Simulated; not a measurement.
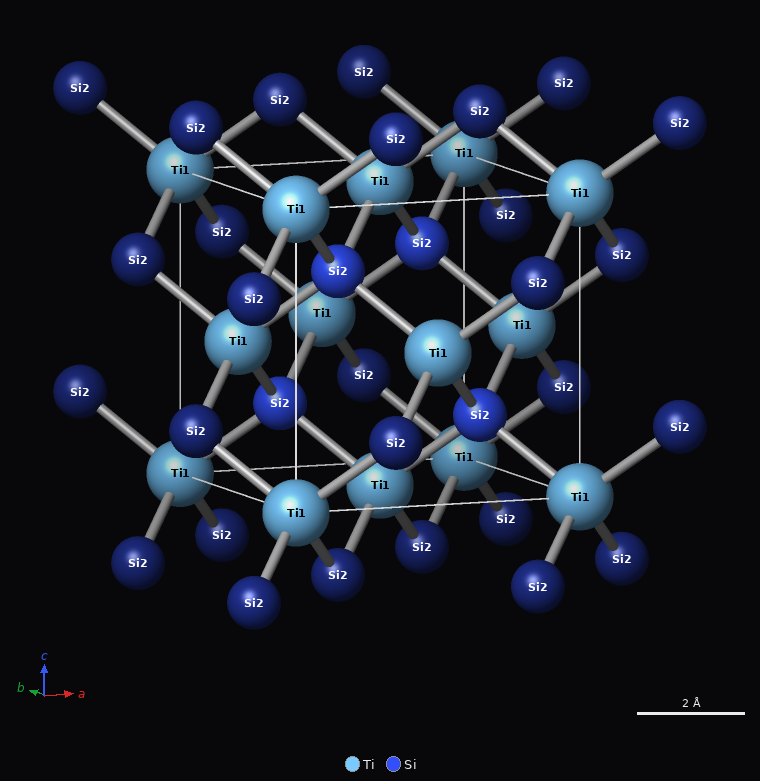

Figure 1. The input geometry (ball-and-stick view of the cell 4 times as large as that of the calculation, set on its symmetry axes, seen slightly off an axis; neighbours outside the cell are drawn fainter; atoms are numbered from 1 in the order of the input). An atom can appear more than once, as a periodic image.

## TiSi: single-point calculation

System: TiSi (2 atoms in the cell).
Method: DFT HSE06, scalar-relativistic, plane waves, PAW, no spin polarisation (unnamed code).

It belongs to a series of runs on one base structure; here: volume × 1.000 of the coarse rest volume. Figures and captions count atoms from 1; the log counts them from 0 in places.

**The input**
```yaml
crystal:
  lattice:
    - [0.0, 2.8926, 2.8926]
    - [2.8926, 0.0, 2.8926]
    - [2.8926, 2.8926, 0.0]
  atoms:
    - { symbol: Ti, position: [0.0, 0.0, 0.0] }
    - { symbol: Si, position: [0.25, 0.25, 0.25] }
basis:
  ecutwfc: 420
kpoints:
  mp_grid: { grid: [6, 6, 6] }
hamiltonian:
  xc: hse06
scf:
  occupations: { method: gaussian, width: 0.02 }
output:
  forces: true
  stress: true
  eigenvalues: true
  write_density: true
  write_potential: true
  elf: true
  volumetric_format: npy
```

Launched with:
```bash
dft run input.yaml --threads 4 --pin off --max-ram 12288MiB --backend cpu --events-out ev --progress --plain --runs-dir out
```

**Output**
```
Warning: output.stress: scf.convergence.dr2_threshold = 1e-7 eV (the SCF's general default) is looser than the 2e-10 eV advised for a printed stress (1e-10 eV for each atom of the cell: 2). What an SCF threshold leaves in a stress goes as its square root, and in the free energy as the threshold itself, and one threshold admits the most on a small cell: of the crystals measured, under no hybrid functional and no lock of the moments, on runs that ended without the residual-converged pass, on stresses that held no estimate of that error, the worst erred by over 100 MPa in a component at 1e-7 eV an atom and by under 5 at 1e-10. Set scf.convergence.dr2_threshold to 2e-10 eV or tighter. The threshold is an SCF's pass mark: one that does not reach it within its budget of iterations ends unconverged, or closes short of it on a stop that the run arms, and scf.convergence.dr2_threshold's page says what that costs each kind of run
Warning: output.stress: scf.exx.energy_threshold = 1e-6 eV is looser than the 2e-8 eV advised for a stress under a hybrid functional (1e-8 eV for each atom of the cell: 2). Every SCF of the exchange loop can meet its threshold on dr2 while the loop round them stops early: no threshold on dr2 bounds what that leaves in the stress. Set scf.exx.energy_threshold to 2e-8 eV or tighter. The threshold is the loop's pass mark: a loop that does not reach it within its budget of cycles ends unconverged, and scf.exx.energy_threshold's page has the law
Engine: dft, aarch64-unknown-linux-gnu
Pseudopotentials: kind: paw
Pseudopotential: Ti, paw, valence charge 12, recommended cutoff 420 eV (normal), Ti.paw
Pseudopotential: Si, paw, valence charge 4, recommended cutoff 420 eV (normal), Si.paw
Functional definition: HSE06
  parameter a = 0.25
  parameter omega = 0.11/bohr
  exchange = pbe_x - a*pbe_x_sr(omega) + a*exact_x_sr(omega)
  correlation = pbe_c
Crystal: 2 atoms, lattice volume = 48.406 Å³
Basis set: ecut = 420 eV, 941 PW (Γ), exchange–correlation on 60×60×60 points (8 copies of the dense FFT grid, shifted against one another)
Bands: 12, of which v1, the nominal top of the filled ones, is band 8 counted from 1 (7 counted from 0)
Symmetry: 24 space group operations
Space group: F-43m (ITA 216), of the structure as read, at distance tolerance 3.6e-5 Å
k-points: 16 of 216 (time reversal used)
Non-local potential: Ti, projectors of the file, l = 0: 3, l = 1: 2, l = 2: 3, l = 3: 1
Non-local potential: Si, projectors of the file, l = 0: 2, l = 1: 2, l = 2: 2
PAW form: soft (Blöchl's): semilocal exchange-correlation on the pseudo side does not see the compensation charge
PAW frozen core: Ti, regenerated for the run's functional, and the local potential with it (the file was generated under x = pbe(κ = 0.804, μ = 0.2195149727645171), c = pbe(β = 0.06672455060314922))
PAW frozen core: Si, regenerated for the run's functional, and the local potential with it (the file was generated under x = pbe(κ = 0.804, μ = 0.2195149727645171), c = pbe(β = 0.06672455060314922))
PAW one-centre angular grid: Ti, 590 points (default); XC on 64 Gauss nodes
PAW one-centre angular grid: Si, 110 points (default); XC on 64 Gauss nodes
Initial density: superposition of atomic densities (neutral atoms: chi_scale 0, normalization atom), corrected by the library's trained network
Initial wavefunctions: pseudopotential atomic-orbital guess
Functional: x = pbe(κ = 0.804, μ = 0.2195149727645171), c = pbe(β = 0.06672455060314922), warm-up for x = pbe(κ = 0.804, μ = 0.2195149727645171) + 0.25 (exact − pbe) at short range (hse, ω = 0.20786987370883472 Å⁻¹), c = pbe(β = 0.06672455060314922); HSE06 as pw.x's `hse` composes it (authors' and Libxc's form: `xc: wpbeh`)
SCF iter   1: F=—  HF=-3134.276086 eV  |F-HF|=—  |Δ(HF+E_count)|=         —  Δρ=6.00e-3  dr2=2.79e-2  ethr=1.77e-3  ⟨swp⟩=5.9  Hψ=818  notcnv=0
preconditioner: auto → none  [insulator: Δε(μ)=0.194 eV  Ē_g=4.349 eV  σ=0.020 eV  W_gap=1.00  n_scr=14 (ndim 8)  ℏωp=15.1 eV  f_vac=0.000  D(μ)=0.00/eV (n_scr^D=0)]
SCF iter   2: F=—  HF=-3134.272807 eV  |F-HF|=—  |Δ(HF+E_count)|=   3.28e-3  Δρ=2.36e-3  dr2=3.94e-3  ethr=1.74e-4  ⟨swp⟩=2.8  Hψ=400  notcnv=0  defer=1
SCF iter   3: F=—  HF=-3134.273177 eV  |F-HF|=—  |Δ(HF+E_count)|=   3.70e-4  Δρ=7.72e-4  dr2=4.34e-4  ethr=2.46e-5  ⟨swp⟩=4.3  Hψ=551  notcnv=0  defer=3
SCF iter   4: F=—  HF=-3134.273128 eV  |F-HF|=—  |Δ(HF+E_count)|=   4.98e-5  Δρ=3.17e-4  dr2=7.13e-5  ethr=2.71e-6  ⟨swp⟩=2.6  Hψ=336  notcnv=0  defer=1
SCF iter   5: F=—  HF=-3134.273137 eV  |F-HF|=—  |Δ(HF+E_count)|=   9.87e-6  Δρ=1.29e-4  dr2=1.47e-5  ethr=4.45e-7  ⟨swp⟩=4.4  Hψ=418  notcnv=0
SCF iter   6: F=—  HF=-3134.273136 eV  |F-HF|=—  |Δ(HF+E_count)|=   1.41e-6  Δρ=8.81e-5  dr2=6.57e-6  ethr=9.18e-8  ⟨swp⟩=2.0  Hψ=320  notcnv=0
iter 7 solved again at ethr=1.62e-9 eV; its pass at ethr=4.11e-8 eV (dr2=2.59e-7 eV) is discarded
SCF iter   7: F=-3134.273135 eV  HF=-3134.273135 eV  |F-HF|=1.64e-7  |Δ(HF+E_count)|=   7.49e-7  Δρ=1.52e-5  dr2=1.98e-7  ethr=1.62e-9  ⟨swp⟩=3.9  Hψ=732  notcnv=0
eigensolver tolerance schedule: the retry pair's looser diagonalisation over-reported the residual by 0.31 of it (diagonalisation noise at 0.32 of the residual, at the tolerance the schedule requests for it); recorded, not acted on — ethr = c·dr2/N_el stays at c = 1.0e-1
SCF 1 stopped early in 7 iterations: F = -3134.273135 eV  dr2 = 1.98e-7
  greatest PAW one-centre occupation: 0.999 electrons in one spin orbital (limit 2), on the Ti atom at site 0 (counted from 0), in its partial waves of l = 0
Initial density: handed on by an earlier stage of this run
Initial wavefunctions: those handed on with the density
Functional: x = pbe(κ = 0.804, μ = 0.2195149727645171) + 0.25 (exact − pbe) at short range (hse, ω = 0.20786987370883472 Å⁻¹), c = pbe(β = 0.06672455060314922); HSE06 as pw.x's `hse` composes it (authors' and Libxc's form: `xc: wpbeh`)
Exchange kernel: α = 0.2500, screened, ω = 0.2079 Å⁻¹, Wigner–Seitz truncation, v(0) = 1046.7187 eV·Å³, q-mesh 6×6×6, nearest image of the exchange supercell L = 24.54 Å, pair-density grid 18×18×18, without the augmentation charges, whose exchange is taken in its separable form by FFT convolution over the k-point mesh (sized by the pseudopotential files, 24×24×24 at the most), smooth part of the exact exchange by density-matrix convolution
Frozen-core exchange: fock
SCF iter   1: F=—  HF=-3134.110462 eV  |F-HF|=—  |Δ(HF+E_count)|=         —  Δρ=2.64e-2  dr2=5.59e-1  ethr=1.24e-8  ⟨swp⟩=12.5  Hψ=1487  notcnv=0
preconditioner: auto → none  [insulator: Δε(μ)=0.630 eV  Ē_g=5.693 eV  σ=0.020 eV  W_gap=1.00  n_scr=14 (ndim 8)  ℏωp=15.1 eV  f_vac=0.000  D(μ)=0.00/eV (n_scr^D=0)]
SCF iter   2: F=—  HF=-3134.160164 eV  |F-HF|=—  |Δ(HF+E_count)|=   4.97e-2  Δρ=3.54e-2  dr2=9.18e-1  ethr=1.24e-8  ⟨swp⟩=9.5  Hψ=1202  notcnv=0
SCF iter   3: F=—  HF=-3134.001327 eV  |F-HF|=—  |Δ(HF+E_count)|=   1.59e-1  Δρ=7.07e-3  dr2=3.46e-2  ethr=1.24e-8  ⟨swp⟩=8.7  Hψ=1102  notcnv=0
SCF iter   4: F=—  HF=-3133.998120 eV  |F-HF|=—  |Δ(HF+E_count)|=   3.21e-3  Δρ=4.24e-3  dr2=1.86e-2  ethr=1.24e-8  ⟨swp⟩=5.9  Hψ=780  notcnv=0
SCF iter   5: F=—  HF=-3134.025733 eV  |F-HF|=—  |Δ(HF+E_count)|=   2.76e-2  Δρ=2.75e-3  dr2=3.44e-3  ethr=1.24e-8  ⟨swp⟩=6.9  Hψ=955  notcnv=0
SCF iter   6: F=—  HF=-3134.030241 eV  |F-HF|=—  |Δ(HF+E_count)|=   4.51e-3  Δρ=3.29e-3  dr2=6.97e-3  ethr=1.24e-8  ⟨swp⟩=5.8  Hψ=825  notcnv=0
SCF iter   7: F=—  HF=-3134.029749 eV  |F-HF|=—  |Δ(HF+E_count)|=   4.92e-4  Δρ=2.72e-3  dr2=5.31e-3  ethr=1.24e-8  ⟨swp⟩=5.1  Hψ=742  notcnv=0
SCF iter   8: F=—  HF=-3134.028664 eV  |F-HF|=—  |Δ(HF+E_count)|=   1.09e-3  Δρ=9.40e-5  dr2=5.15e-5  ethr=1.24e-8  ⟨swp⟩=6.1  Hψ=851  notcnv=0
SCF iter   9: F=—  HF=-3134.029062 eV  |F-HF|=—  |Δ(HF+E_count)|=   3.98e-4  Δρ=3.72e-4  dr2=1.00e-4  ethr=1.24e-8  ⟨swp⟩=5.3  Hψ=731  notcnv=0
SCF iter  10: F=-3134.029041 eV  HF=-3134.029041 eV  |F-HF|=3.92e-7  |Δ(HF+E_count)|=   2.07e-5  Δρ=9.43e-6  dr2=1.35e-6  ethr=1.24e-8  ⟨swp⟩=5.1  Hψ=559  notcnv=0
SCF 2 stopped early in 10 iterations: F = -3134.029041 eV  dr2 = 1.35e-6
hybrid outer 1: dexx = +4.670e-2 eV, tail = 8.90e-5 eV
Exchange kernel: α = 0.2500, screened, ω = 0.2079 Å⁻¹, Wigner–Seitz truncation, v(0) = 1046.7187 eV·Å³, q-mesh 6×6×6, nearest image of the exchange supercell L = 24.54 Å, pair-density grid 18×18×18, without the augmentation charges, whose exchange is taken in its separable form by FFT convolution over the k-point mesh (sized by the pseudopotential files, 24×24×24 at the most), smooth part of the exact exchange by density-matrix convolution
Frozen-core exchange: fock
SCF iter   1: F=—  HF=-3134.028281 eV  |F-HF|=—  |Δ(HF+E_count)|=         —  Δρ=1.32e-4  dr2=8.64e-6  ethr=2.78e-6  ⟨swp⟩=3.9  Hψ=484  notcnv=0
preconditioner: auto → none  [insulator: Δε(μ)=0.607 eV  Ē_g=5.425 eV  σ=0.020 eV  W_gap=1.00  n_scr=14 (ndim 8)  ℏωp=15.1 eV  f_vac=0.000  D(μ)=0.00/eV (n_scr^D=0)]
SCF iter   2: F=—  HF=-3134.028280 eV  |F-HF|=—  |Δ(HF+E_count)|=   1.44e-6  Δρ=3.67e-5  dr2=1.13e-6  ethr=4.72e-8  ⟨swp⟩=3.7  Hψ=372  notcnv=0
SCF iter   3: F=—  HF=-3134.028284 eV  |F-HF|=—  |Δ(HF+E_count)|=   3.76e-6  Δρ=1.38e-5  dr2=1.02e-7  ethr=1.11e-9  ⟨swp⟩=4.8  Hψ=644  notcnv=0
SCF iter   4: F=—  HF=-3134.028284 eV  |F-HF|=—  |Δ(HF+E_count)|=   2.31e-7  Δρ=6.61e-6  dr2=2.48e-8  ethr=3.75e-10  ⟨swp⟩=4.4  Hψ=434  notcnv=0
SCF iter   5: F=-3134.028284 eV  HF=-3134.028284 eV  |F-HF|=2.72e-10  |Δ(HF+E_count)|=   4.24e-9  Δρ=7.13e-7  dr2=4.39e-9  ethr=1.19e-10  ⟨swp⟩=2.8  Hψ=364  notcnv=0
SCF 3 converged in 5 iterations: F = -3134.028284 eV  dr2 = 4.39e-9
  Residual-converged pass: ⟨swp⟩=3.2  Hψ=430  notcnv=0  max |occ|·‖R‖ = 2.4e-6 eV (tolerance 2.4e-6 eV)  dr2=4.15e-9  dr2_onsite=8.17e-12  max |Δocc| = 3.1e-108
```

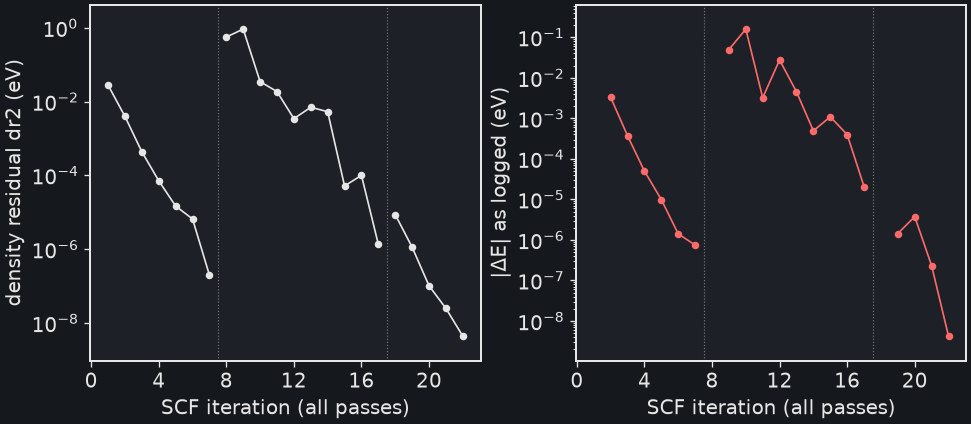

Figure 2. Convergence of the self-consistent field: density residual dr2 and size of the energy change against the SCF iteration. The run starts with a semilocal functional; after that each stretch between dotted lines is one SCF of the hybrid functional between two exact rebuilds of the exchange operator by the outer loop. Early passes are stopped at a loose threshold. The passes take 7, 10 and 5 iterations.

```
hybrid outer 2: dexx = +5.586e-6 eV, tail = 4.11e-8 eV, Δε = 1.86e-3 eV (about 4.43e-5 eV left of the loop's levels)
hybrid SCF converged: 2 outer / 15 inner (+7 warm-up), last move |dexx| = 5.59e-6 eV, tail = 4.11e-8 eV
Stability not checked: this state was not tested for a lower state beside it, because the functional holds exact exchange (a hybrid, or Hartree-Fock), whose exchange loop this test does not read (fock_operator; see scf.lower_state_search)
Free energy (F): -3134.028284 eV
Frozen-core exchange: fock
Harris-Foulkes:  -3134.028284 eV  (|F-HF|=2.72e-10)
Internal energy: -3134.028284 eV  (E = F + TS)
E sigma→0 (E₀):  -3134.028284 eV
Fermi energy:    5.861134 eV
--- Per-component energies (eV) ---
  E_band       = -272.253743
  E_kinetic    = 309.121910
  E_local      = -1265.521601  (includes V_loc(G=0)·N_el)
  E_nonlocal   = 32.870777
  E_hartree    = 508.743419
  E_xc         = -122.388194
  E_vxc        = -133.855316  (∫ρ·V_xc dr)
  E_exx        = -44.411812  (= α·E_x^exact, valence–valence)
  E_paw        = -1543.445392  (= ΣΔE_a)
  E_vpaw       = -143.532266  (= ΣTr[D̂ρ^β])
  E_aug_tail   = 0.000104  (compensation charges beyond the density's cutoff)
  E_ewald      = -1008.766433
  E_core_change = -0.231054  (= ΣΔE_core)
  E_smearing   = -0.000000  (= −TS)
  E_closure    = -0.000007  (closes the sum)
  Σ components = -3134.028284   (vs F -3134.028284, Δ=-4.55e-13)
--- Forces (eV/Å), atoms counted from 1 ---
  atom   1  Ti     0.00000000    -0.00000000     0.00000000
  atom   2  Si     0.00000000    -0.00000000     0.00000000
  max |Σ_I F_I| component: 4.26e-16 eV/Å
--- Stress (GPa, compression-positive) ---
       -0.151813      -0.000000      -0.000000
       -0.000000      -0.151813       0.000000
       -0.000000       0.000000      -0.151813
  P = ⅓ Tr σ = -0.1518 GPa (-1.518 kbar)
--- Band table (eV; the first three rows and the last of 16) ---
  k-point 0: bands = ["-55.9289", "-30.5382", "-30.5382", "-30.5382", "-3.2366", "4.4759", "4.4759", "4.4759", "7.8004", "7.8004", "12.0580", "12.8921"]
  k-point 1: bands = ["-55.9284", "-30.5472", "-30.5402", "-30.5402", "-2.9103", "4.0872", "4.6012", "4.6012", "7.7144", "7.7144", "10.6844", "12.2865"]
  k-point 2: bands = ["-55.9274", "-30.5653", "-30.5441", "-30.5441", "-2.1112", "3.2746", "4.8162", "4.8162", "7.7433", "7.7433", "8.5763", "11.2566"]
  k-point 15: bands = ["-55.9263", "-30.5679", "-30.5596", "-30.5563", "-0.9962", "3.3098", "4.7529", "5.4442", "6.1647", "7.3208", "8.3958", "8.5560"]
```

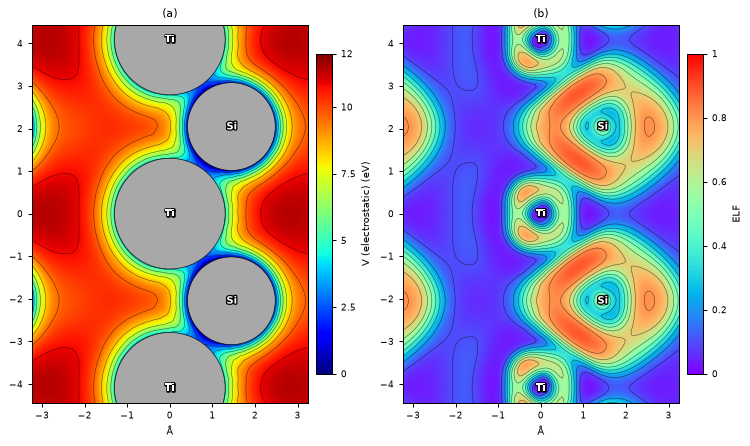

Figure 3. (a) electrostatic potential energy of an electron; (b) electron localisation function on the (011) plane of the conventional cell. Grey discs, where drawn, cover atomic cores. Atoms in the plane: Ti and Si. Ti–Si (2.51 Å): the ELF peaks at about 0.90 between the atoms, which marks localised, shared-pair bonding. The strong features right at Ti lie inside the PAW spheres (semicore, d or f shells) and say nothing about bonding. Outside the cores the potential energy rises away from the atoms and is highest about 2.5 Å from the nearest atoms; outside the discs it spans about 11 eV, and its zero is arbitrary. The fields are those of the smooth PAW valence density.

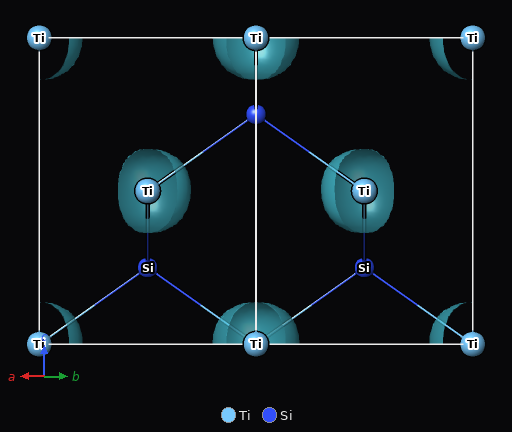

Figure 4. Isosurface of the valence pseudo-density at 1 e/Å³ (cyan), seen along [110]. Sticks mark near contacts. The outline is the cell set on symmetry axes. At this value the density breaks into separate islands; it holds about 50 % of the electrons treated as valence (semicore included). It is pinched off along the Ti–Si (2.51 Å) contacts. On the grid the lowest density along these lines, outside the cores, is 0.44 e/Å³ (Ti–Si, 2.51 Å).

**Results in brief**

- outcome: converged
- space group (tolerance 0.01 Å): F-43m (216)
- electrons treated: 16
- free energy: −3134.0283 eV
- Fermi energy: 5.861 eV
- gap on the k-point mesh: 0.61 eV
- pressure: −0.15 GPa
- largest force (length of the vector): under 0.001 eV/Å
- hardware: 4 threads of Arm Neoverse V1, 24 GiB of memory available, shared host
- wall time: 12 s (CPU time 43 s)
- peak memory: 1.3 GiB

**Remarks**

The program warns: the exchange loop's threshold is looser than advised for the stress; the SCF threshold is looser than advised for the printed stress.
